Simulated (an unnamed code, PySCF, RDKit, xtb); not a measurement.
# Which structure has the formula SiNH2ClO?, part 2 of 2

Only the formula SiNH2ClO is given. Aim: find the structure of lowest free energy at 298.15 K, then its properties.

xtb, the unnamed code and PySCF; isolated molecules.

### 11 Free energies and the winner

Energies in kcal/mol from c660a; G adds the thermal terms to the CCSD(T)/def2-TZVP energy. The columns left of the relaxed level are at the tight-binding geometries.

| label | SMILES | spin | GFN2-xTB | HF/STO-3G | r2SCAN-D4/def2-SVP | B3LYP-D3(BJ)/def2-SVP | HF/def2-TZVP | MP2/def2-TZVP | CCSD(T)/def2-TZVP | G | share at equilibrium | T1 |
| --- | --- | --- | --- | --- | --- | --- | --- | --- | --- | --- | --- | --- |
| c660a | N[Si](=O)Cl | singlet | 0.0 | 0.0 | 0.0 | 0.0 | 0.0 | 0.0 | 0.0 | 0.0 | 100.0 % | 0.015 |
| c471a | N=[Si](O)Cl | singlet | 23.5 | 24.2 | 19.1 | 18.7 | 19.5 | 19.7 | 18.8 | 17.6 | < 0.1 % | 0.014 |
| c863a | Cl[Si@@H]1NO1 | singlet | 67.5 | 13.9 | 67.9 | 64.9 | 70.9 | 70.1 | 65.3 | 63.3 | < 0.1 % | 0.015 |

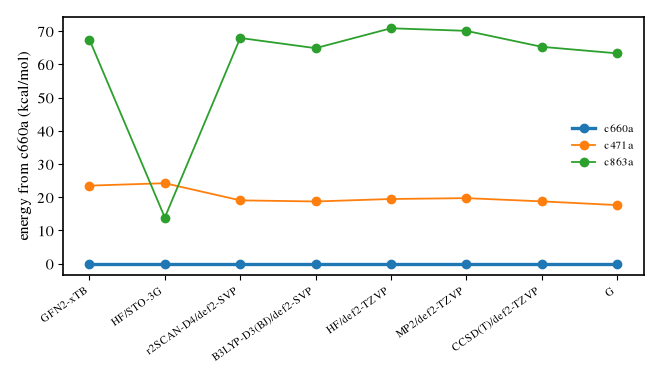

The finalists at each level, measured from c660a.

Lowest found: c660a, `N[Si](=O)Cl`, a singlet of point group Cs. Bond lengths: Cl1–Si4 2.051 Å, N2–Si4 1.683 Å, O3–Si4 1.528 Å, N2–H5 1.014 Å, N2–H6 1.015 Å. Angles: Cl1–Si4–N2 106.3°, Cl1–Si4–O3 125.6°, N2–Si4–O3 128.0°, Si4–N2–H5 123.8°, Si4–N2–H6 121.7°, H5–N2–H6 114.5°.

```xyz
6

Cl   -0.8461   -0.4964    0.1735
N    -2.1983    1.5813    1.8578
O    -1.9287    2.2986   -0.9262
Si   -1.7377    1.3491    0.2554
H    -2.0387    0.9035    2.5949
H    -2.6662    2.4298    2.1601
```

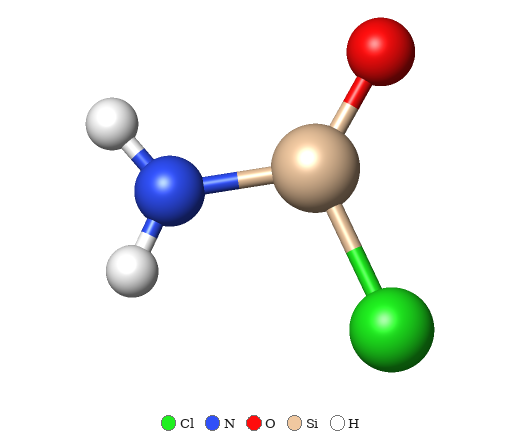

The lowest structure found, seen from a chosen angle (chlorine green, nitrogen blue, oxygen red, silicon light orange, hydrogen white).

### 12 Density, orbitals and dipole (PBE0/def2-TZVPD)

Contents of input.yaml:

```yaml
crystal:
  periodic: [false, false, false]
  atoms:
    - {symbol: Cl, position_ang: [-0.846072, -0.496436, 0.173480]}
    - {symbol: N, position_ang: [-2.198269, 1.581279, 1.857791]}
    - {symbol: O, position_ang: [-1.928708, 2.298616, -0.926241]}
    - {symbol: Si, position_ang: [-1.737703, 1.349117, 0.255381]}
    - {symbol: H, position_ang: [-2.038654, 0.903524, 2.594908]}
    - {symbol: H, position_ang: [-2.666162, 2.429823, 2.160056]}
basis:
  gaussian:
    orbitals: def2-TZVPD
hamiltonian:
  xc: pbe0
output:
  forces: true
  orbitals: {seedname: orbitals}
```

Launch:

```sh
dft run input.yaml --threads 1 --pin off --max-ram 2610MiB --events-out events.jsonl --progress --plain --runs-dir runs
```

Standard output, cut to the lines that bear on the results:

```text
Warning: RAYON_NUM_THREADS=1 ignored (pool sized by the plan → 1); use --threads N
Functional definition: PBE0
  name "PBE0"
[...]
1069 factors; their error is unknown
[...]
mean field -23963.49815116 eV, -880.6423140127 hartree, gradient 6.9e-5 eV, S^2 0.000000; 0 other end points of the search recorded, 0 dependent functions left out
[...]
reference -23963.49819480 eV, -880.6423156165 hartree; 24, 24 occupied and 160, 160 virtual orbitals, 1069 factors
Total energy: -23963.49819480 eV, -880.6423156165 hartree
Atom 0 at    -0.846072    -0.496436     0.173480 Å, force    -0.237305     0.503361    -0.004245 eV/Å
Atom 1 at    -2.198269     1.581279     1.857791 Å, force     0.015902     0.034110    -0.146204 eV/Å
Atom 2 at    -1.928708     2.298616    -0.926241 Å, force     0.117525    -0.607560     0.777897 eV/Å
Atom 3 at    -1.737703     1.349117     0.255381 Å, force    -0.017225     0.134707    -0.213850 eV/Å
Atom 4 at    -2.038654     0.903524     2.594908 Å, force    -0.046733     0.233146    -0.290977 eV/Å
Atom 5 at    -2.666162     2.429823     2.160056 Å, force     0.167836    -0.297763    -0.122620 eV/Å
Dipole moment:    -0.079382    -0.272665     0.952870 e Å
```

It took 15 s on 1 thread of Intel Xeon at 2.50GHz (Skylake/Cascade Lake), shared host.

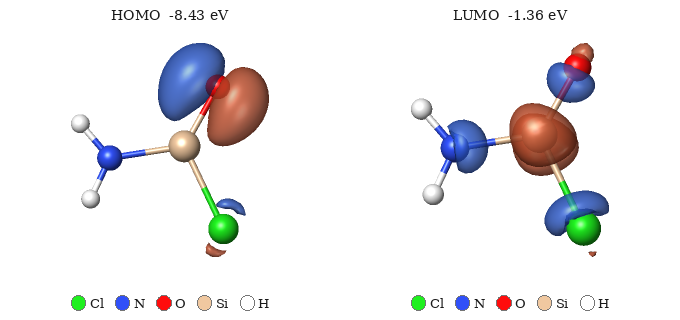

Frontier orbitals of this run, surfaces at ±0.2 Å^-3/2.

### 13 Frequencies after a tight-binding relaxation (GFN2-xTB)

Contents of start.xyz:

```xyz
6
c660a
Cl    -0.846072    -0.496436     0.173480
N     -2.198269     1.581279     1.857791
O     -1.928708     2.298616    -0.926241
Si    -1.737703     1.349117     0.255381
H     -2.038654     0.903524     2.594908
H     -2.666162     2.429823     2.160056
```

Launch:

```sh
xtb start.xyz --gfn 2 --ohess tight
```

Standard output, cut to the lines that bear on the results:

```text
* xtb version 6.7.1
[...]
          :  # basis functions                  30          :
[...]
          :  # electrons                        24          :
[...]
          :  Hamiltonian                  GFN2-xTB          :
[...]
          :  net charge                          0          :
          :  unpaired electrons                  0          :
[...]
   *** convergence criteria satisfied after 16 iterations ***
[...]
   *** GEOMETRY OPTIMIZATION CONVERGED AFTER 5 ITERATIONS ***
[...]
   *** convergence criteria satisfied after 3 iterations ***
[...]
         ::                     SUMMARY                     ::
         :::::::::::::::::::::::::::::::::::::::::::::::::::::
         :: total energy             -14.398784661374 Eh    ::
         :: gradient norm              0.000275091764 Eh/a0 ::
         :: HOMO-LUMO gap              5.927354505137 eV    ::
         ::.................................................::
         :: SCC energy               -14.504073340378 Eh    ::
         :: -> isotropic ES            0.045983904194 Eh    ::
         :: -> anisotropic ES          0.007480077210 Eh    ::
         :: -> anisotropic XC         -0.009119873031 Eh    ::
         :: -> dispersion             -0.003669529063 Eh    ::
         :: repulsion energy           0.105288679004 Eh    ::
         :: add. restraining           0.000000000000 Eh    ::
         :: total charge              -0.000000000000 e     ::
         :::::::::::::::::::::::::::::::::::::::::::::::::::::
[...]
        12        2.0000           -0.4278455             -11.6423 (HOMO)
        13                         -0.2100196              -5.7149 (LUMO)
[...]
     #   Z          covCN         q      C6AA      α(0)
     1  17 Cl       0.805    -0.203   105.444    15.708
     2   7 N        2.542    -0.333    28.594     7.941
     3   8 O        0.771    -0.351    20.764     6.107
     4  14 Si       2.398     0.525   175.209    28.830
     5   1 H        0.861     0.189     1.161     1.688
     6   1 H        0.861     0.172     1.259     1.757
[...]
          | TOTAL ENERGY              -14.398784661375 Eh   |
          | TOTAL ENTHALPY            -14.361509003080 Eh   |
          | TOTAL FREE ENERGY         -14.396885868218 Eh   |
          | GRADIENT NORM               0.000275099676 Eh/α |
[...]
```

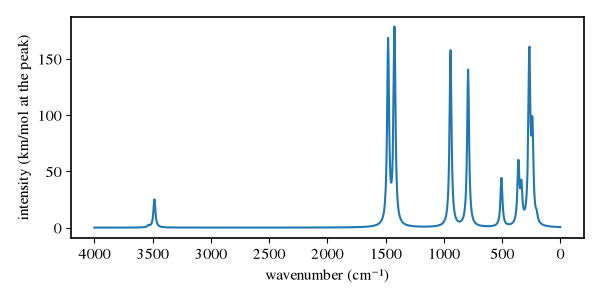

Harmonic infrared spectrum, unscaled, lines broadened by 10 cm⁻¹.

### 14 Electronic excitations (TD-CAM-B3LYP/def2-SVPD)

An in-house driver calls PySCF's response routines at TD-CAM-B3LYP/def2-SVPD; it has no typed input.

Standard output:

```text
coarse grid: 6640 points
cycle   1  E = -880.3102482615  dE =  4.675e-01  |g| = 9.571e-01  |ddm| = 3.122e+00
cycle   2  E = -879.5990711033  dE =  7.112e-01  |g| = 2.051e+00  |ddm| = 2.524e+00
cycle   3  E = -880.5088219671  dE = -9.098e-01  |g| = 1.730e-01  |ddm| = 1.744e+00
cycle   4  E = -880.5142422398  dE = -5.420e-03  |g| = 9.297e-02  |ddm| = 2.510e-01
cycle   5  E = -880.5160284254  dE = -1.786e-03  |g| = 1.462e-02  |ddm| = 8.128e-02
cycle   6  E = -880.5160778660  dE = -4.944e-05  |g| = 4.655e-03  |ddm| = 2.028e-02
cycle   7  E = -880.5160841984  dE = -6.332e-06  |g| = 7.406e-04  |ddm| = 7.337e-03
final grid: 56616 points
cycle   8  E = -880.6207814570  dE = -7.559e-06  |g| = 3.107e-03  |ddm| = 1.647e-02
cycle   9  E = -880.6207791053  dE =  2.352e-06  |g| = 4.721e-03  |ddm| = 5.638e-03
cycle  10  E = -880.6207835043  dE = -4.399e-06  |g| = 5.862e-04  |ddm| = 3.509e-03
cycle  11  E = -880.6207835726  dE = -6.835e-08  |g| = 1.689e-04  |ddm| = 6.145e-04
cycle  12  E = -880.6207835791  dE = -6.502e-09  |g| = 4.449e-05  |ddm| = 1.862e-04
cycle  13  E = -880.6207835797  dE = -6.355e-10  |g| = 8.441e-06  |ddm| = 6.918e-05
converged SCF energy = -880.6207835797

Static polarisability (au): isotropic 48.647, principal 38.083 51.044 56.816

Singlet excitations
state   eV       nm        f      main configurations
  1   5.8333    212.5   0.04021   H->L 0.91
  2   5.8761    211.0   0.00509   H-1->L 0.93
  3   6.2323    198.9   0.00000   H->L+1 0.98
  4   6.9542    178.3   0.01149   H-1->L+1 0.68, H-3->L 0.21
  5   6.9972    177.2   0.01446   H-2->L 0.93
  6   7.6901    161.2   0.10134   H-3->L 0.62, H-4->L 0.12, H-1->L+1 0.11
  7   7.9541    155.9   0.00028   H-3->L+1 0.91
  8   8.0090    154.8   0.06599   H-4->L 0.51, H-2->L+1 0.23

Triplet excitations (Tamm-Dancoff, eV): 5.3934 5.4234 5.6578
```

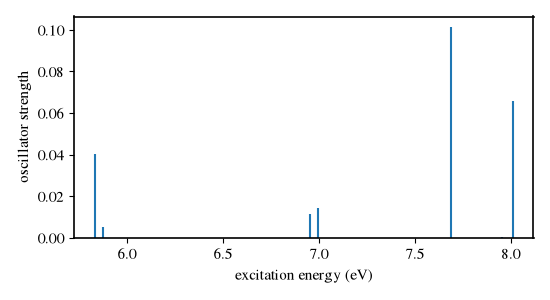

Vertical excitations as sticks.

The roots found:

| excited state | energy (eV) | strength |
| --- | --- | --- |
| 1 | 5.833 | 0.0402 |
| 2 | 5.876 | 0.0051 |
| 3 | 6.232 | 0.0000 |
| 4 | 6.954 | 0.0115 |
| 5 | 6.997 | 0.0145 |
| 6 | 7.690 | 0.1013 |
| 7 | 7.954 | 0.0003 |
| 8 | 8.009 | 0.0660 |

### 15 NMR shieldings (GIAO PBE0/pcSseg-1)

An in-house driver calls PySCF's response routines at GIAO PBE0/pcSseg-1; it has no typed input.

Standard output:

```text
coarse grid: 6640 points
cycle   1  E = -880.2667004813  dE =  5.201e-01  |g| = 9.992e-01  |ddm| = 2.425e+00
cycle   2  E = -878.6825143779  dE =  1.584e+00  |g| = 2.719e+00  |ddm| = 3.255e+00
cycle   3  E = -880.4511304144  dE = -1.769e+00  |g| = 3.236e-01  |ddm| = 2.830e+00
cycle   4  E = -880.4695301017  dE = -1.840e-02  |g| = 1.861e-01  |ddm| = 3.429e-01
cycle   5  E = -880.4761547022  dE = -6.625e-03  |g| = 3.235e-02  |ddm| = 1.050e-01
cycle   6  E = -880.4763726379  dE = -2.179e-04  |g| = 1.243e-02  |ddm| = 3.570e-02
cycle   7  E = -880.4764045752  dE = -3.194e-05  |g| = 2.773e-03  |ddm| = 1.025e-02
cycle   8  E = -880.4764062254  dE = -1.650e-06  |g| = 6.774e-04  |ddm| = 2.401e-03
final grid: 56616 points
cycle   9  E = -880.5053952192  dE =  3.574e-06  |g| = 1.210e-02  |ddm| = 1.196e-02
cycle  10  E = -880.5052851488  dE =  1.101e-04  |g| = 2.649e-02  |ddm| = 2.450e-02
cycle  11  E = -880.5054218307  dE = -1.367e-04  |g| = 1.840e-03  |ddm| = 1.804e-02
cycle  12  E = -880.5054224271  dE = -5.963e-07  |g| = 4.511e-04  |ddm| = 1.269e-03
cycle  13  E = -880.5054224678  dE = -4.072e-08  |g| = 5.560e-05  |ddm| = 2.964e-04
cycle  14  E = -880.5054224684  dE = -6.398e-10  |g| = 1.761e-05  |ddm| = 6.808e-05
converged SCF energy = -880.5054224684

GIAO shielding tensors (ppm)
atom      isotropic    diamagn.    paramagn.     s11        s22        s33       span
  0 Cl     860.569    1151.052    -290.483    737.002    785.442   1059.262    322.260
  1 N      213.854     319.629    -105.775    186.478    192.891    262.193     75.715
  2 O       89.839     392.529    -302.691    -64.516    136.525    197.507    262.023
  3 Si     342.079     882.207    -540.128    166.415    305.428    554.394    387.979
  4 H       29.235      31.009      -1.773     22.522     26.811     38.373     15.850
  5 H       29.228      26.207       3.021     22.740     24.298     40.645     17.906
```

Isotropic shieldings, averaged over atoms that the bond graph makes equivalent (absolute, not shifts):

| atoms | shielding (ppm) |
| --- | --- |
| Cl1 | 860.6 |
| N2 | 213.9 |
| O3 | 89.8 |
| Si4 | 342.1 |
| H5, H6 | 29.23 |

### 16 The cation at the same geometry (PBE0/def2-TZVPD)

Changes to input.yaml since step 12:

```diff
@@ -12,6 +12,7 @@
     orbitals: def2-TZVPD
+total_charge: 1
+magnetization:
+  spin_polarized: true
+  initial_magnetization: 1
 hamiltonian:
   xc: pbe0
-output:
-  forces: true
-  orbitals: {seedname: orbitals}
```

Launch:

```sh
dft run input.yaml --threads 1 --pin off --max-ram 2610MiB --events-out events.jsonl --progress --plain --runs-dir runs
```

Standard output:

```text
Warning: RAYON_NUM_THREADS=1 ignored (pool sized by the plan → 1); use --threads N
[... 2 set-up lines as earlier in the session ...]
  parameter a = 0.25
  parameter kappa = 0.804
  parameter beta = 0.06672455060314922
  exchange = (1 - a)*pbe_x(kappa = kappa, mu = beta*pi^2/3) + a*exact_x
  correlation = pbe_c(beta = beta)
1069 factors; their error is unknown
mean field evaluation 1: about -23927.5684 eV, gradient 7.9e1 eV
mean field evaluation 2: about -23696.7647 eV, gradient 1.8e2 eV
mean field evaluation 4: about -23943.5432 eV, gradient 4.7e1 eV
mean field evaluation 8: about -23952.8122 eV, gradient 9.3e-1 eV
mean field evaluation 16: about -23952.8632 eV, gradient 1.1e-2 eV
mean field evaluation 32: about -23952.8595 eV, gradient 1.1e0 eV
mean field evaluation 64: about -23951.6106 eV, gradient 1.0e1 eV
mean field -23952.86904549 eV, -880.2517015841 hartree, gradient 7.9e-6 eV, S^2 0.761745; 7 other end points of the search recorded, 0 dependent functions left out
reference -23952.86908260 eV, -880.2517029479 hartree; 24, 23 occupied and 160, 161 virtual orbitals, 1069 factors
Total energy: -23952.86908260 eV, -880.2517029479 hartree
```

Run time: 2.1 min. Hardware: 1 thread of Intel Xeon at 2.50GHz (Skylake/Cascade Lake), shared host; peak memory 0.69 GiB.

Difference from the parent: 10.63 eV.

### 17 The anion at the same geometry (PBE0/def2-TZVPD)

Changes to input.yaml since step 16:

```diff
@@ -4,3 +4,3 @@
     - {symbol: Cl, position_ang: [-0.846072, -0.496436, 0.173480]}
-    - {symbol: N, position_ang: [-2.198269, 1.581279, 1.857791]}
+    - {symbol: "N", position_ang: [-2.198269, 1.581279, 1.857791]}
     - {symbol: O, position_ang: [-1.928708, 2.298616, -0.926241]}
@@ -12,3 +12,3 @@
     orbitals: def2-TZVPD
-total_charge: 1
+total_charge: -1
 magnetization:
@@ -18 +18,3 @@
   xc: pbe0
+scf:
+  lower_state_search: "off"
```

Launch:

```sh
dft run input.yaml --threads 1 --pin off --max-ram 2610MiB --events-out events.jsonl --progress --plain --runs-dir runs
```

Standard output, cut to the lines that bear on the results:

```text
Warning: RAYON_NUM_THREADS=1 ignored (pool sized by the plan → 1); use --threads N
[... 2 set-up lines as earlier in the session ...]
[...]
1069 factors; their error is unknown
[...]
mean field -23963.44092117 eV, -880.6402108494 hartree, gradient 7.5e-6 eV, S^2 0.753777; 0 other end points of the search recorded, 0 dependent functions left out
reference -23963.44095325 eV, -880.6402120283 hartree; 25, 24 occupied and 159, 160 virtual orbitals, 1069 factors
Total energy: -23963.44095325 eV, -880.6402120283 hartree
Checks for a lower state left out: stability, starts, cluster_reference, orbital_swaps, neighbouring_geometries, increment
```

Wall time 13 s (1 thread of Intel Xeon at 2.50GHz (Skylake/Cascade Lake), shared host).

Parent less the species with the added electron: -0.06 eV. The extra electron isn't bound at this geometry, so the number measures the basis, not the molecule.

### 18 The triplet at the same geometry (PBE0/def2-TZVPD)

Changes to input.yaml since step 17:

```diff
@@ -10,11 +10,4 @@
 basis:
-  gaussian:
-    orbitals: def2-TZVPD
-total_charge: -1
-magnetization:
-  spin_polarized: true
-  initial_magnetization: 1
-hamiltonian:
-  xc: pbe0
-scf:
-  lower_state_search: "off"
+  gaussian: {orbitals: def2-TZVPD}
+magnetization: {spin_polarized: true, initial_magnetization: 2}
+hamiltonian: {xc: pbe0}
```

Launch:

```sh
dft run input.yaml --threads 1 --pin off --max-ram 2610MiB --events-out events.jsonl --progress --plain --runs-dir runs
```

Standard output, cut to the lines that bear on the results:

```text
Warning: RAYON_NUM_THREADS=1 ignored (pool sized by the plan → 1); use --threads N
[... 7 set-up lines as earlier in the session ...]
1069 factors; their error is unknown
mean field evaluation 1: about -23939.8844 eV, gradient 6.4e1 eV
mean field evaluation 2: about -23700.1010 eV, gradient 1.7e2 eV
mean field evaluation 4: about -23944.6751 eV, gradient 5.6e1 eV
mean field evaluation 8: about -23958.4193 eV, gradient 6.6e-1 eV
mean field evaluation 16: about -23958.4684 eV, gradient 9.5e-3 eV
mean field evaluation 32: about -23958.4684 eV, gradient 1.0e-5 eV
mean field -23958.46840294 eV, -880.4574741747 hartree, gradient 1.0e-5 eV, S^2 2.008519; 6 other end points of the search recorded, 0 dependent functions left out
reference -23958.46845007 eV, -880.4574759068 hartree; 25, 23 occupied and 159, 161 virtual orbitals, 1069 factors
Total energy: -23958.46845007 eV, -880.4574759068 hartree
```

It took 77 s on 1 thread of Intel Xeon at 2.50GHz (Skylake/Cascade Lake), shared host; peak memory 0.7 GiB.

It lies 5.03 eV above the singlet.

### 19 Stability of the closed-shell solution (PBE0/def2-SVP)

Contents of input.xyz:

```xyz
6

Cl    -0.846072    -0.496436     0.173480
N     -2.198269     1.581279     1.857791
O     -1.928708     2.298616    -0.926241
Si    -1.737703     1.349117     0.255381
H     -2.038654     0.903524     2.594908
H     -2.666162     2.429823     2.160056
```

Contents of input.py:

```python
# N[Si](=O)Cl
from pyscf import gto, dft

system = gto.M(
    atom='input.xyz',
    charge=0,
    basis='def2-svp',
    max_memory=1860,
    verbose=3,
    spin=0,
)

calc0 = dft.RKS(system)
calc0.xc = 'pbe0'
calc0 = calc0.density_fit(auxbasis='def2-universal-jkfit')
calc0.max_cycle = 100
calc0.grids.level = 3
calc0.kernel()
if not calc0.converged:
    calc0 = calc0.newton().run(calc0.mo_coeff, calc0.mo_occ)

etot = calc0.e_tot
print('E = %.10f Eh' % etot)
mo_i, mo_e, stable_i, stable_e = calc0.stability(internal=True, external=True, return_status=True)
print('stable: internal', stable_i, 'external', stable_e)
```

Launch:

```sh
OMP_NUM_THREADS=1 python input.py
```

Standard output:

```text
converged SCF energy = -880.205069714884
E = -880.2050697149 Eh
<class 'pyscf.df.df_jk.DFRKS'> wavefunction is stable in the internal stability analysis
<class 'pyscf.df.df_jk.DFRKS'> wavefunction is stable in the real -> complex stability analysis
<class 'pyscf.df.df_jk.DFRKS'> wavefunction is stable in the RHF/RKS -> UHF/UKS stability analysis
stable: internal True external True
```

### 20 Results

This closing draws on all 2 parts.

| quantity | value |
| --- | --- |
| lowest structure found | N[Si](=O)Cl, singlet, Cs |
| next finalist | N=[Si](O)Cl, singlet, 17.6 kcal/mol higher in G |
| share at equilibrium, among the finalists | 100.0 % |
| funnel | 31 starts, 25 minima at GFN2-xTB, 8 screening runs, 3 relaxed, 3 ranked |
| harmonic wavenumbers, lowest and highest (B3LYP-D3(BJ)/def2-SVP) | 240 and 3691 cm⁻¹ |
| rotational constants, same geometry | 0.2407, 0.1201, 0.08011 cm⁻¹ |
| dipole moment (PBE0/def2-TZVPD) | 4.78 D |
| HOMO energy (PBE0/def2-TZVPD) | -8.43 eV |
| LUMO energy (PBE0/def2-TZVPD) | -1.36 eV |
| HOMO–LUMO gap (PBE0/def2-TZVPD) | 7.07 eV |
| lowest excitation (TD-CAM-B3LYP/def2-SVPD) | 5.83 eV (f = 0.040) |
| strongest of the states computed, same level | 7.69 eV (f = 0.101) |
| lowest triplet excitation, same level, Tamm-Dancoff | 5.39 eV |
| vertical ionisation energy | 10.63 eV |
| vertical electron affinity | -0.06 eV (unbound: the value depends on the basis) |
| vertical triplet less singlet | +5.03 eV |

The search ends on `N[Si](=O)Cl`. Among the finalists first place is clear (17.6 kcal/mol); structures outside the list aren't covered. GFN2-xTB, HF/STO-3G, r2SCAN-D4/def2-SVP, B3LYP-D3(BJ)/def2-SVP, HF/def2-TZVP and MP2/def2-TZVP already put its bonding pattern lowest among the structures in one piece. Lowest found is not proven lowest: the search is finite, and each finalist counts with one conformer. Patterns outside the rules of the enumeration were met only by chance.
